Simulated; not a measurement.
# B$_{2}$H$_{4}$Mg: what the fields show

The calculation's input:

```
crystal:
  periodic: [false, false, false]
  atoms:
    - {symbol: B, position_ang: [-1.957517, -0.259335, -1.234107]}
    - {symbol: Mg, position_ang: [0.117815, 0.118737, -0.475092]}
    - {symbol: B, position_ang: [1.403796, 0.480558, 1.381597]}
    - {symbol: H, position_ang: [-2.401260, -0.426195, -2.322836]}
    - {symbol: H, position_ang: [-1.973772, 0.836186, -0.705038]}
    - {symbol: H, position_ang: [2.573605, 0.673959, 1.618513]}
    - {symbol: H, position_ang: [-1.671946, -1.199082, -0.516031]}
basis:
  gaussian: {orbitals: def2-TZVPP}
hamiltonian: {xc: pbe0, dispersion: d4}
output: {orbitals: {seedname: orbitals}}
```

Command:

```sh
dft run in.yaml --threads 2 --pin off --events-out ev --progress --plain --max-ram 4352MiB
```

Geometry: PBE0-D4/def2-TZVP.

All numbers below come from RKS PBE0-D4/def2-TZVPP.

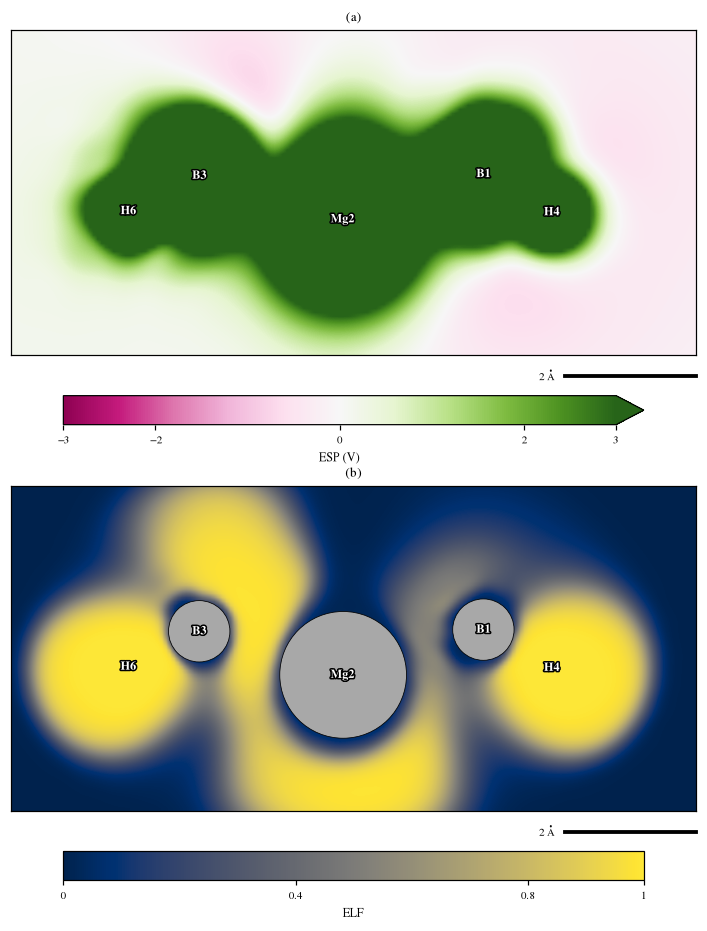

Figure 1. (a) molecular electrostatic potential; (b) ELF on the plane of atoms Mg2, B1 and H4. Grey discs cover the atomic cores in the ELF map.

Q: Read the bonding off the picture.

A: Atoms in the plane: B, Mg and H. Mg–B (2.24 Å): the ELF peaks at about 0.55 in the valence shell of B, 0.9 Å from its nucleus, and is about 0.35 at the midpoint. B–H (1.19 Å): the ELF climbs to about 1 towards the hydrogen, as it does in any bond to H: a covalent bond by its length. Mg–B (2.29 Å): the ELF peaks at about 1 in the valence shell of B, 0.8 Å from its nucleus, and is about 0.85 at the midpoint. In this plane, outside the dense part of the molecule, the potential is most negative (−0.7 V) near H6.

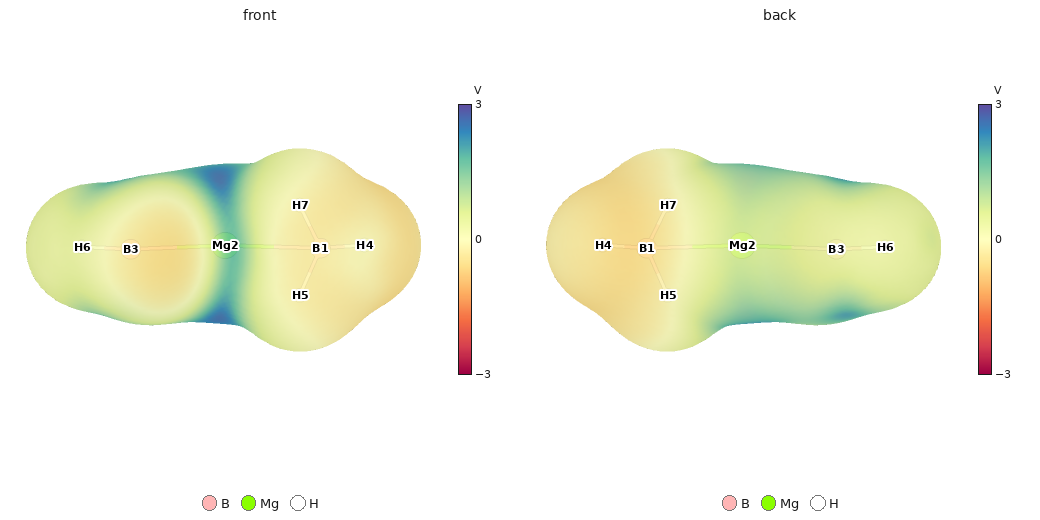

Figure 2. The molecular electrostatic potential painted on the density surface at 0.002 e/bohr³, seen from the front and from behind; the colour scale runs from red (negative) to blue (positive).

Q: Where is the surface potential most negative and most positive?

A: The most negative region (about −0.6 V) lies over H4, the most positive (about +2.6 V) over Mg2.

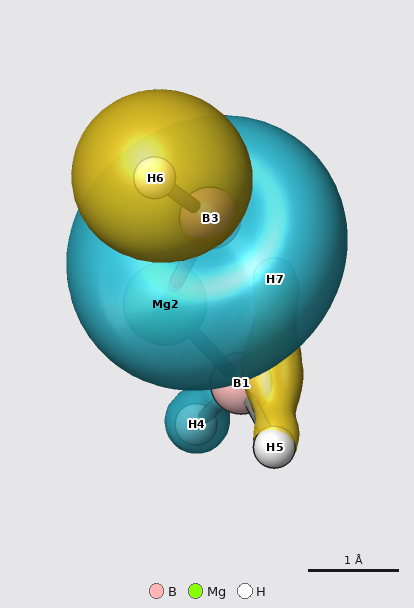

Figure 3. The HOMO−1 at ±0.1 Å⁻³ᐟ² (yellow and cyan are the two phases), seen at an oblique angle.

Q: What is the character of this orbital?

A: It lies mainly on B3 (about 55 %), Mg2 (about 25 %) and H6 (about 15 %). Its energy is −8.38 eV.

The PBE0-D4/def2-TZVPP run behind this (7 atoms in its input) needed 1.6 s on 2 threads of Arm Neoverse V2. The host was shared with other jobs. The program was a development build.
